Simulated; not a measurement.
## Single-point calculation of IrP3H9Cl (charge +1)

System: IrP3H9Cl (IrCl(PH3)3), charge +1, multiplicity 2.
Method: UKS LC-wPBE with omega 0.3 1/bohr/def2-SVP.

The geometry comes from this level: PBE-D4/def2-SVP.

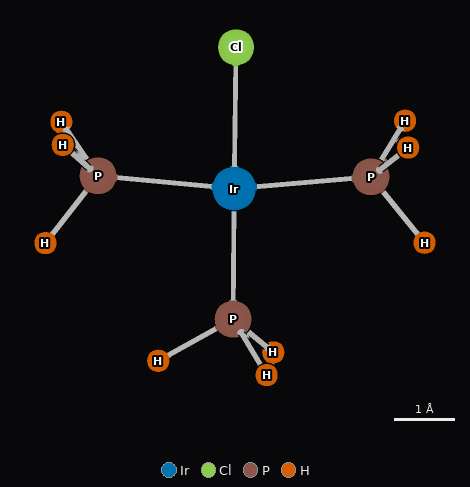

*The input geometry (ball-and-stick view, seen at a tilt). Sticks mark near contacts.*

Bond lengths as drawn: Cl–Ir 2.39 Å, H–P 1.43 to 1.44 Å and Ir–P 2.21 to 2.29 Å.

## The input
```yaml
crystal:
  periodic: [false, false, false]
  atoms:
    - {symbol: Ir, position_ang: [0.455737, 0.006234, -0.005762]}
    - {symbol: Cl, position_ang: [2.848707, 0.011892, -0.061558]}
    - {symbol: P, position_ang: [0.643091, 2.279934, -0.026986]}
    - {symbol: H, position_ang: [-0.509227, 3.138383, -0.011303]}
    - {symbol: H, position_ang: [1.331519, 2.879985, -1.129558]}
    - {symbol: H, position_ang: [1.377117, 2.900486, 1.034367]}
    - {symbol: P, position_ang: [-1.755849, -0.009099, 0.044848]}
    - {symbol: H, position_ang: [-2.514166, -0.711676, -0.961659]}
    - {symbol: H, position_ang: [-2.491576, 1.225715, -0.027546]}
    - {symbol: H, position_ang: [-2.471611, -0.556840, 1.172447]}
    - {symbol: P, position_ang: [0.682728, -2.273033, -0.006576]}
    - {symbol: H, position_ang: [1.407245, -2.858698, 1.080783]}
    - {symbol: H, position_ang: [1.425615, -2.851054, -1.084796]}
    - {symbol: H, position_ang: [-0.429341, -3.182229, -0.016701]}
basis:
  gaussian: {orbitals: def2-SVP, initial_orbitals: start.molden}
total_charge: 1
magnetization: {spin_polarized: true, initial_magnetization: 1}
hamiltonian: {xc: {name: LC-wPBE, parameters: {omega: 0.3}}}
scf: {omitted_lower_state_checks: [starts]}
output: {orbitals: {seedname: orbitals}}
```

Launched with:
```bash
dft run in.yaml --threads 4 --pin off --events-out ev --progress --plain --max-ram 8704MiB
```

## Log
```
Error: YAML parse error: error: line 22 column 19: hamiltonian.xc: the parameter omega has a unit: it is given as 0.3/bohr or 0.3/angstrom
  --> <input>:22:19
   |
20 | total_charge: 1
21 | magnetization: {spin_polarized: true, initial_magnetization: 1}
22 | hamiltonian: {xc: {name: LC-wPBE, parameters: {omega: 0.3}}}
   |                   ^ hamiltonian.xc: the parameter omega has a unit: it is given as 0.3/bohr or 0.3/angstrom
23 | scf: {omitted_lower_state_checks: [starts]}
24 | output: {orbitals: {seedname: orbitals}}
   |
```

## Outcome

- outcome: refused by the program
- hardware: 4 threads of Arm Neoverse V1, 23 GiB of memory available, shared host

## What went wrong

The program refused the input: “YAML parse error: error: line 22 column 19: hamiltonian.xc: the parameter omega has a unit: it is given as 0.3/bohr or 0.3/angstrom --> <input>:22:19 | 20 | total_charge: 1 21 | magnetization: {spin_polarized: true, initial_magnetization: 1} 22 | hamiltonian: {xc: {name: LC-wPBE, parameters: {omega: 0.3}}} | ^ …”

The run behind this (14 atoms in its input) lasted 0.05 s of wall time on 4 threads of Arm Neoverse V1. The machine was shared with other jobs. The program was a development build.
